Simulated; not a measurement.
**Run report: Ga15Zn7YO32, geometry relaxation (part 1 of 2)**

Ga15Zn7YO32 (defect cell, 55 atoms in the cell), computed with DFT, PBEsol, PAW, plane waves.

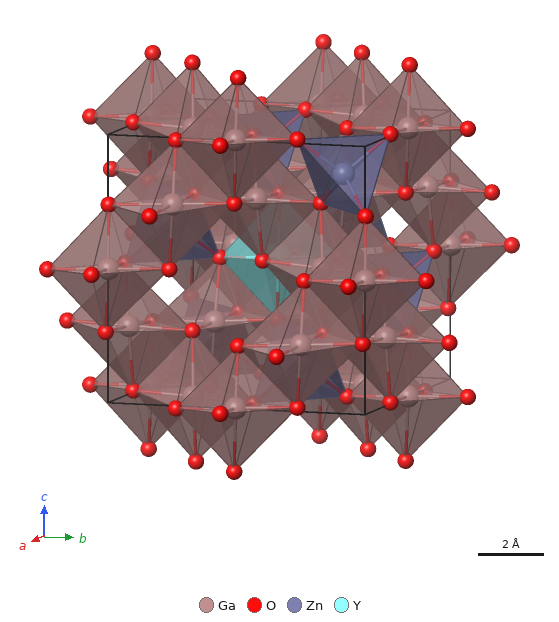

**Figure 1.** The structure as given in the input (polyhedral view of the cell of the calculation, seen slightly off an axis; polyhedra are completed across the faces of the cell).

The input
```yaml
crystal:
  lattice:
    - [8.340016, 0.000000, 0.000000]
    - [0.000000, 8.340016, 0.000000]
    - [0.000000, 0.000000, 8.340016]
  atoms:
    - { symbol: Ga, position: [0.497146, 0.001466, 0.001602] }
    - { symbol: Ga, position: [0.750791, 0.249638, 0.000720] }
    - { symbol: Ga, position: [0.751862, 0.998794, 0.254032] }
    - { symbol: Ga, position: [0.998098, 0.495954, 0.001829] }
    - { symbol: Ga, position: [0.249261, 0.748267, 0.001474] }
    - { symbol: Ga, position: [0.995993, 0.000335, 0.499079] }
    - { symbol: Ga, position: [0.253773, 0.247319, 0.501935] }
    - { symbol: Ga, position: [0.248996, 0.498337, 0.250674] }
    - { symbol: Ga, position: [0.505518, 0.251093, 0.248206] }
    - { symbol: Ga, position: [0.748203, 0.752130, 0.500946] }
    - { symbol: Ga, position: [0.251139, 0.996846, 0.749898] }
    - { symbol: Ga, position: [0.750695, 0.495462, 0.748910] }
    - { symbol: Ga, position: [0.999365, 0.750317, 0.248758] }
    - { symbol: Ga, position: [0.999987, 0.252312, 0.751483] }
    - { symbol: Ga, position: [0.499050, 0.753642, 0.749370] }
    - { symbol: O, position: [0.509469, 0.011146, 0.238703] }
    - { symbol: O, position: [0.733139, 0.239730, 0.242931] }
    - { symbol: O, position: [0.513373, 0.238320, 0.011356] }
    - { symbol: O, position: [0.740244, 0.012576, 0.011695] }
    - { symbol: O, position: [0.009789, 0.509616, 0.234792] }
    - { symbol: O, position: [0.236302, 0.734360, 0.235297] }
    - { symbol: O, position: [0.007441, 0.739247, 0.015760] }
    - { symbol: O, position: [0.238773, 0.516378, 0.013750] }
    - { symbol: O, position: [0.011308, 0.006668, 0.740430] }
    - { symbol: O, position: [0.237750, 0.240459, 0.737751] }
    - { symbol: O, position: [0.012247, 0.242584, 0.510761] }
    - { symbol: O, position: [0.238278, 0.014887, 0.509629] }
    - { symbol: O, position: [0.260930, 0.265077, 0.256013] }
    - { symbol: O, position: [0.484469, 0.487865, 0.263591] }
    - { symbol: O, position: [0.487375, 0.266221, 0.484843] }
    - { symbol: O, position: [0.258881, 0.487877, 0.484299] }
    - { symbol: O, position: [0.512322, 0.507575, 0.739732] }
    - { symbol: O, position: [0.739036, 0.741503, 0.742237] }
    - { symbol: O, position: [0.509840, 0.736417, 0.511874] }
    - { symbol: O, position: [0.733347, 0.513743, 0.517505] }
    - { symbol: O, position: [0.757509, 0.761215, 0.263640] }
    - { symbol: O, position: [0.989805, 0.987698, 0.261876] }
    - { symbol: O, position: [0.991131, 0.760935, 0.485888] }
    - { symbol: O, position: [0.763001, 0.988130, 0.489526] }
    - { symbol: O, position: [0.762320, 0.263595, 0.760982] }
    - { symbol: O, position: [0.986197, 0.486593, 0.762698] }
    - { symbol: O, position: [0.984880, 0.259497, 0.988318] }
    - { symbol: O, position: [0.758629, 0.486217, 0.988436] }
    - { symbol: O, position: [0.260551, 0.766250, 0.762573] }
    - { symbol: O, position: [0.487980, 0.988158, 0.759274] }
    - { symbol: O, position: [0.486687, 0.760500, 0.988462] }
    - { symbol: O, position: [0.262317, 0.988038, 0.988943] }
    - { symbol: Zn, position: [0.374392, 0.873339, 0.370888] }
    - { symbol: Zn, position: [0.373916, 0.373599, 0.874022] }
    - { symbol: Zn, position: [0.130431, 0.121313, 0.129653] }
    - { symbol: Zn, position: [0.877110, 0.876737, 0.877102] }
    - { symbol: Zn, position: [0.622238, 0.627246, 0.124453] }
    - { symbol: Zn, position: [0.621540, 0.124158, 0.626696] }
    - { symbol: Zn, position: [0.125190, 0.625026, 0.624861] }
    - { symbol: Y, position: [0.498675, 0.495697, 0.497771] }
  symmetry: { detect: false }
kpoints:
  mp_grid: { grid: [1, 1, 1], shift: [0.25, 0.25, 0.25] }
hamiltonian:
  xc: pbesol
scf:
  occupations: { method: fermi_dirac, width: 0.01 }
relax:
  f_tol: 0.03
  max_steps: 80
  escape_saddle: false
  adjacent_minimum: "off"
output:
  forces: true
  eigenvalues: true
  populations: true
```

Hardware: 8 threads of Intel Xeon, 14 GiB of memory available, shared host.

Run as:
```bash
dft run in.yaml --threads 8 --pin off --max-ram 13300MiB --runs-dir r --events-out ev --progress --plain
```

Output
```
Pseudopotentials: kind: paw
Functional definition: PBEsol
  exchange = pbesol_x
  correlation = pbesol_c
Crystal: 55 atoms, lattice volume = 580.097 Å³
Basis set: ecut = 420 eV, 11363 PW (Γ), exchange–correlation on 120×120×120 points (8 copies of the dense FFT grid, shifted against one another)
Bands: 296, of which v1, the nominal top of the filled ones, is band 241 counted from 1 (240 counted from 0)
Symmetry: 1 space group operations
k-points: 1
Non-local potential: Ga, projectors of the file, l = 0: 2, l = 1: 2, l = 2: 3, l = 3: 1
Non-local potential: O, projectors of the file, l = 0: 2, l = 1: 2, l = 2: 1
Non-local potential: Zn, projectors of the file, l = 0: 2, l = 1: 2, l = 2: 3, l = 3: 1
Non-local potential: Y, projectors of the file, l = 0: 3, l = 1: 2, l = 2: 2, l = 3: 1
PAW form: soft (Blöchl's): semilocal exchange-correlation on the pseudo side does not see the compensation charge
PAW frozen core: Ga, regenerated for the run's functional, and the local potential with it (the file was generated under x = pbe(κ = 0.804, μ = 0.2195149727645171), c = pbe(β = 0.06672455060314922))
PAW frozen core: O, regenerated for the run's functional, and the local potential with it (the file was generated under x = pbe(κ = 0.804, μ = 0.2195149727645171), c = pbe(β = 0.06672455060314922))
PAW frozen core: Zn, regenerated for the run's functional, and the local potential with it (the file was generated under x = pbe(κ = 0.804, μ = 0.2195149727645171), c = pbe(β = 0.06672455060314922))
PAW frozen core: Y, regenerated for the run's functional, and the local potential with it (the file was generated under x = pbe(κ = 0.804, μ = 0.2195149727645171), c = pbe(β = 0.06672455060314922))
PAW one-centre angular grid: Ga, 590 points (default); XC on 64 Gauss nodes
PAW one-centre angular grid: O, 110 points (default); XC on 64 Gauss nodes
PAW one-centre angular grid: Zn, 590 points (default); XC on 64 Gauss nodes
PAW one-centre angular grid: Y, 590 points (default); XC on 64 Gauss nodes
Initial density: superposition of atomic densities (neutral atoms: chi_scale 0, normalization atom), corrected by the library's trained network
Initial wavefunctions: pseudopotential atomic-orbital guess
Functional: x = pbesol(κ = 0.804, μ = 0.12345679012345678), c = pbesol(β = 0.046)
SCF iter   1: F=—  HF=-100872.011731 eV  |F-HF|=—  |Δ(HF+E_count)|=         —  Δρ=3.91e-2  dr2=1.20e1  ethr=1.77e-3  ⟨swp⟩=6.0  Hψ=1052  notcnv=0  defer=41
preconditioner: auto → Resta (q_TF=auto, 2.645 Å⁻¹)  ε∞=5.2  [insulator: Δε(μ)=0.247 eV  Ē_g=16.402 eV  σ=0.010 eV  W_gap=1.00  n_scr=178 (ndim 8)  ℏωp=33.8 eV  f_vac=0.045  D(μ)=0.00/eV (n_scr^D=0)  ε∞_Penn≈5.2]
SCF iter   2: F=—  HF=-100873.183282 eV  |F-HF|=—  |Δ(HF+E_count)|=    1.17e0  Δρ=4.83e-2  dr2=1.47e1  ethr=1.77e-3  ⟨swp⟩=2.0  Hψ=586  notcnv=0  defer=50
SCF iter   3: F=—  HF=-100871.590760 eV  |F-HF|=—  |Δ(HF+E_count)|=    1.59e0  Δρ=4.97e-2  dr2=1.94e1  ethr=1.77e-3  ⟨swp⟩=2.0  Hψ=462  notcnv=0  defer=50
SCF iter   4: F=—  HF=-100871.203670 eV  |F-HF|=—  |Δ(HF+E_count)|=   3.87e-1  Δρ=3.10e-2  dr2=6.97e0  ethr=1.77e-3  ⟨swp⟩=2.0  Hψ=356  notcnv=0  defer=50
SCF iter   5: F=—  HF=-100871.263443 eV  |F-HF|=—  |Δ(HF+E_count)|=   5.98e-2  Δρ=2.68e-2  dr2=5.43e0  ethr=1.45e-3  ⟨swp⟩=2.0  Hψ=461  notcnv=0  defer=50
SCF iter   6: F=—  HF=-100870.977812 eV  |F-HF|=—  |Δ(HF+E_count)|=   2.86e-1  Δρ=2.29e-2  dr2=4.04e0  ethr=1.13e-3  ⟨swp⟩=1.0  Hψ=246  notcnv=0  defer=50
SCF iter   7: F=—  HF=-100870.991459 eV  |F-HF|=—  |Δ(HF+E_count)|=   1.36e-2  Δρ=2.68e-2  dr2=5.27e0  ethr=8.37e-4  ⟨swp⟩=2.0  Hψ=345  notcnv=0  defer=50
SCF iter   8: F=—  HF=-100870.824263 eV  |F-HF|=—  |Δ(HF+E_count)|=   1.67e-1  Δρ=2.27e-2  dr2=3.82e0  ethr=8.37e-4  ⟨swp⟩=1.0  Hψ=246  notcnv=0  defer=50
SCF iter   9: F=—  HF=-100870.738749 eV  |F-HF|=—  |Δ(HF+E_count)|=   8.55e-2  Δρ=1.72e-2  dr2=2.04e0  ethr=7.92e-4  ⟨swp⟩=1.0  Hψ=246  notcnv=0  defer=50
SCF iter  10: F=—  HF=-100870.801886 eV  |F-HF|=—  |Δ(HF+E_count)|=   6.31e-2  Δρ=2.43e-2  dr2=4.30e0  ethr=4.24e-4  ⟨swp⟩=1.0  Hψ=246  notcnv=0  defer=50
SCF iter  11: F=—  HF=-100870.707509 eV  |F-HF|=—  |Δ(HF+E_count)|=   9.44e-2  Δρ=1.48e-2  dr2=1.56e0  ethr=4.24e-4  ⟨swp⟩=1.0  Hψ=246  notcnv=0  defer=50
SCF iter  12: F=—  HF=-100870.704064 eV  |F-HF|=—  |Δ(HF+E_count)|=   3.45e-3  Δρ=2.25e-2  dr2=4.25e0  ethr=3.24e-4  ⟨swp⟩=1.0  Hψ=246  notcnv=0  defer=50  recentre
SCF iter  13: F=—  HF=-100870.681312 eV  |F-HF|=—  |Δ(HF+E_count)|=   2.28e-2  Δρ=4.70e-3  dr2=1.50e-1  ethr=3.24e-4  ⟨swp⟩=1.0  Hψ=341  notcnv=0  defer=50
SCF iter  14: F=—  HF=-100870.682785 eV  |F-HF|=—  |Δ(HF+E_count)|=   1.47e-3  Δρ=7.15e-3  dr2=3.83e-1  ethr=3.12e-5  ⟨swp⟩=1.0  Hψ=246  notcnv=0  defer=50
SCF iter  15: F=—  HF=-100870.679900 eV  |F-HF|=—  |Δ(HF+E_count)|=   2.88e-3  Δρ=7.17e-3  dr2=3.62e-1  ethr=3.12e-5  ⟨swp⟩=1.0  Hψ=246  notcnv=0  defer=50
SCF iter  16: F=—  HF=-100870.675157 eV  |F-HF|=—  |Δ(HF+E_count)|=   4.74e-3  Δρ=1.86e-3  dr2=2.56e-2  ethr=3.12e-5  ⟨swp⟩=1.0  Hψ=246  notcnv=0  defer=50
SCF iter  17: F=—  HF=-100870.674593 eV  |F-HF|=—  |Δ(HF+E_count)|=   5.64e-4  Δρ=1.06e-3  dr2=8.13e-3  ethr=5.31e-6  ⟨swp⟩=1.0  Hψ=246  notcnv=0  defer=50
SCF iter  18: F=—  HF=-100870.675715 eV  |F-HF|=—  |Δ(HF+E_count)|=   1.12e-3  Δρ=2.82e-3  dr2=6.03e-2  ethr=1.69e-6  ⟨swp⟩=2.0  Hψ=457  notcnv=0  defer=50
SCF iter  19: F=—  HF=-100870.674818 eV  |F-HF|=—  |Δ(HF+E_count)|=   8.96e-4  Δρ=1.05e-3  dr2=8.38e-3  ethr=1.69e-6  ⟨swp⟩=1.0  Hψ=246  notcnv=0  defer=50
SCF iter  20: F=—  HF=-100870.674676 eV  |F-HF|=—  |Δ(HF+E_count)|=   1.42e-4  Δρ=5.21e-4  dr2=2.23e-3  ethr=1.69e-6  ⟨swp⟩=1.0  Hψ=246  notcnv=0  defer=50
relax step   1: F+E_penalty+E_count = -100870.67463536 eV  Δ(F+E_penalty+E_count) = +0.000e0 eV  max|allowed force component| = 7.003e0 eV/Å  Δτ_max = 0.0000 Å  (24 SCF iters, dr2 threshold 2.25e-5 eV, accepted)
Initial density: handed on by an earlier stage of this run
Initial wavefunctions: those handed on with the density
preconditioner: auto → LDOS  [insulator: Δε(μ)=0.024 eV  Ē_g=16.453 eV  σ=0.010 eV  W_gap=0.54  n_scr=178 (ndim 8)  ℏωp=33.8 eV  f_vac=0.037  D(μ)=82.81/eV (n_scr^D=1308)  ε∞_Penn≈5.2  β→1.0]
relax step   2: F+E_penalty+E_count = -100873.94605327 eV  Δ(F+E_penalty+E_count) = -3.271e0 eV  max|allowed force component| = 1.260e0 eV/Å  Δτ_max = 0.1930 Å  (16 SCF iters, dr2 threshold 1.00e-4 eV, accepted)
preconditioner: auto → LDOS  [insulator: Δε(μ)=0.032 eV  Ē_g=16.457 eV  σ=0.010 eV  W_gap=0.66  n_scr=178 (ndim 8)  ℏωp=33.8 eV  f_vac=0.040  D(μ)=62.05/eV (n_scr^D=846)  ε∞_Penn≈5.2  β→1.0]
relax step   3: F+E_penalty+E_count = -100874.35247640 eV  Δ(F+E_penalty+E_count) = -4.064e-1 eV  max|allowed force component| = 4.179e-1 eV/Å  Δτ_max = 0.1539 Å  (16 SCF iters, dr2 threshold 9.93e-5 eV, accepted)
preconditioner: auto → LDOS  [insulator: Δε(μ)=0.045 eV  Ē_g=16.425 eV  σ=0.010 eV  W_gap=0.81  n_scr=178 (ndim 8)  ℏωp=33.8 eV  f_vac=0.039  D(μ)=42.72/eV (n_scr^D=460)  ε∞_Penn≈5.2  β→1.0]
relax step   4: F+E_penalty+E_count = -100874.36200609 eV  Δ(F+E_penalty+E_count) = -9.530e-3 eV  max|allowed force component| = 5.710e-1 eV/Å  Δτ_max = 0.2000 Å  (19 SCF iters, dr2 threshold 1.09e-5 eV, accepted)
preconditioner: auto → LDOS  [insulator: Δε(μ)=0.085 eV  Ē_g=16.440 eV  σ=0.010 eV  W_gap=0.97  n_scr=178 (ndim 8)  ℏωp=33.8 eV  f_vac=0.040  D(μ)=6.25/eV (n_scr^D=26)  ε∞_Penn≈5.2  β→1.0]
relax step   5: F+E_penalty+E_count = -100874.41391321 eV  Δ(F+E_penalty+E_count) = -5.191e-2 eV  max|allowed force component| = 1.557e-1 eV/Å  Δτ_max = 0.1642 Å  (20 SCF iters, dr2 threshold 3.58e-5 eV, accepted)
preconditioner: auto → LDOS  [metal: Δε(μ)=0.018 eV  Ē_g=16.425 eV  σ=0.010 eV  W_gap=0.43  n_scr=178 (ndim 8)  ℏωp=33.8 eV  f_vac=0.040  D(μ)=96.01/eV (n_scr^D=1574)  β→1.0]
  greatest PAW one-centre occupation: 0.998 electrons in one spin orbital (limit 2), on the Ga atom at site 0 (counted from 0), in its partial waves of l = 2
relax step   6: F+E_penalty+E_count = -100874.42470014 eV  Δ(F+E_penalty+E_count) = -1.079e-2 eV  max|allowed force component| = 4.829e-2 eV/Å  Δτ_max = 0.0371 Å  (19 SCF iters, dr2 threshold 1.81e-6 eV, accepted)
SCF iter   1: F=—  HF=-100874.425840 eV  |F-HF|=—  |Δ(HF+E_count)|=         —  Δρ=1.21e-3  dr2=1.25e-2  ethr=1.06e-5  ⟨swp⟩=2.0  Hψ=378  notcnv=0  defer=50
preconditioner: auto → LDOS  [insulator: Δε(μ)=3.970 eV  Ē_g=16.548 eV  σ=0.010 eV  W_gap=0.52  n_scr=178 (ndim 8)  ℏωp=33.8 eV  f_vac=0.040  D(μ)=119.97/eV (n_scr^D=2204)  ε∞_Penn≈5.2  β→1.0]
SCF iter   2: F=—  HF=-100874.425543 eV  |F-HF|=—  |Δ(HF+E_count)|=   2.98e-4  Δρ=7.43e-4  dr2=3.26e-3  ethr=2.59e-6  ⟨swp⟩=1.0  Hψ=341  notcnv=0  defer=50
SCF iter   3: F=—  HF=-100874.425434 eV  |F-HF|=—  |Δ(HF+E_count)|=   1.09e-4  Δρ=6.92e-4  dr2=4.19e-3  ethr=6.76e-7  ⟨swp⟩=2.0  Hψ=281  notcnv=0  defer=50
SCF iter   4: F=—  HF=-100874.425332 eV  |F-HF|=—  |Δ(HF+E_count)|=   1.02e-4  Δρ=4.04e-4  dr2=1.48e-3  ethr=6.76e-7  ⟨swp⟩=1.0  Hψ=246  notcnv=0  defer=50
SCF iter   5: F=—  HF=-100874.425274 eV  |F-HF|=—  |Δ(HF+E_count)|=   5.72e-5  Δρ=2.05e-4  dr2=3.53e-4  ethr=3.06e-7  ⟨swp⟩=1.0  Hψ=246  notcnv=0  defer=50
SCF iter   6: F=—  HF=-100874.425293 eV  |F-HF|=—  |Δ(HF+E_count)|=   1.88e-5  Δρ=1.51e-4  dr2=1.97e-4  ethr=7.32e-8  ⟨swp⟩=1.0  Hψ=246  notcnv=0  defer=50
SCF iter   7: F=—  HF=-100874.425283 eV  |F-HF|=—  |Δ(HF+E_count)|=   9.94e-6  Δρ=1.18e-4  dr2=1.31e-4  ethr=4.09e-8  ⟨swp⟩=1.0  Hψ=246  notcnv=0  defer=50
SCF iter   8: F=—  HF=-100874.425274 eV  |F-HF|=—  |Δ(HF+E_count)|=   9.48e-6  Δρ=1.01e-4  dr2=8.39e-5  ethr=2.72e-8  ⟨swp⟩=1.0  Hψ=246  notcnv=0  defer=50
SCF iter   9: F=—  HF=-100874.425267 eV  |F-HF|=—  |Δ(HF+E_count)|=   6.34e-6  Δρ=5.96e-5  dr2=3.03e-5  ethr=1.74e-8  ⟨swp⟩=2.0  Hψ=247  notcnv=0  defer=50
SCF iter  10: F=—  HF=-100874.425266 eV  |F-HF|=—  |Δ(HF+E_count)|=   1.37e-6  Δρ=4.61e-5  dr2=1.76e-5  ethr=6.30e-9  ⟨swp⟩=1.0  Hψ=246  notcnv=0  defer=50
SCF iter  11: F=—  HF=-100874.425265 eV  |F-HF|=—  |Δ(HF+E_count)|=   8.48e-7  Δρ=3.65e-5  dr2=1.05e-5  ethr=3.65e-9  ⟨swp⟩=1.0  Hψ=246  notcnv=0  defer=50
SCF iter  12: F=—  HF=-100874.425264 eV  |F-HF|=—  |Δ(HF+E_count)|=   7.80e-7  Δρ=2.11e-5  dr2=3.56e-6  ethr=2.17e-9  ⟨swp⟩=1.0  Hψ=246  notcnv=0  defer=50
SCF iter  13: F=—  HF=-100874.425264 eV  |F-HF|=—  |Δ(HF+E_count)|=   2.29e-7  Δρ=1.70e-5  dr2=1.92e-6  ethr=7.38e-10  ⟨swp⟩=2.0  Hψ=247  notcnv=0  defer=50
SCF iter  14: F=—  HF=-100874.425264 eV  |F-HF|=—  |Δ(HF+E_count)|=   9.49e-8  Δρ=1.20e-5  dr2=1.05e-6  ethr=3.99e-10  ⟨swp⟩=1.0  Hψ=246  notcnv=0  defer=50
SCF iter  15: F=—  HF=-100874.425264 eV  |F-HF|=—  |Δ(HF+E_count)|=   5.86e-8  Δρ=9.56e-6  dr2=6.05e-7  ethr=2.18e-10  ⟨swp⟩=2.0  Hψ=247  notcnv=0  defer=50
SCF iter  16: F=—  HF=-100874.425264 eV  |F-HF|=—  |Δ(HF+E_count)|=   5.33e-8  Δρ=5.88e-6  dr2=2.34e-7  ethr=1.26e-10  ⟨swp⟩=2.0  Hψ=252  notcnv=0  defer=50
SCF iter  17: F=-100874.425264 eV  HF=-100874.425264 eV  |F-HF|=8.43e-8  |Δ(HF+E_count)|=   1.41e-8  Δρ=3.56e-6  dr2=9.64e-8  ethr=2.07e-11  ⟨swp⟩=8.0  Hψ=1164  notcnv=0
SCF 7 converged in 17 iterations: F = -100874.425264 eV  dr2 = 9.64e-8
relax step   7: F+E_penalty+E_count = -100874.42526390 eV  Δ(F+E_penalty+E_count) = -5.638e-4 eV  max|allowed force component| = 1.081e-2 eV/Å  Δτ_max = 0.0055 Å  (17 SCF iters, accepted)
```

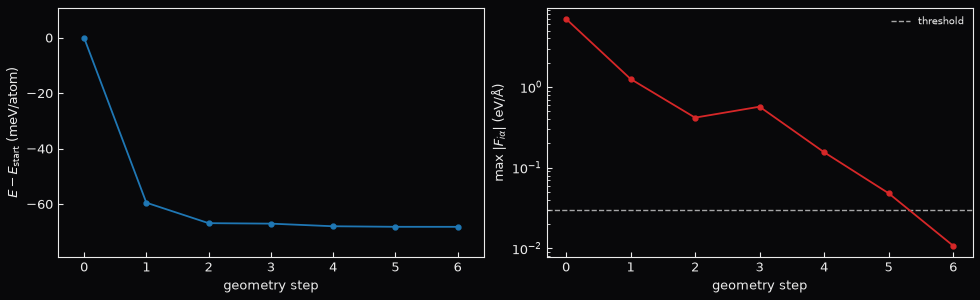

**Figure 2.** Progress of the relaxation, step by step (the first geometry is step 0 here and step 1 in the log).

Run time: the PBEsol relaxation behind this (55 atoms in its input) took 42 s (wall time) on 8 threads of Intel Xeon Platinum 8488C. The machine was shared, and the program was a development build.
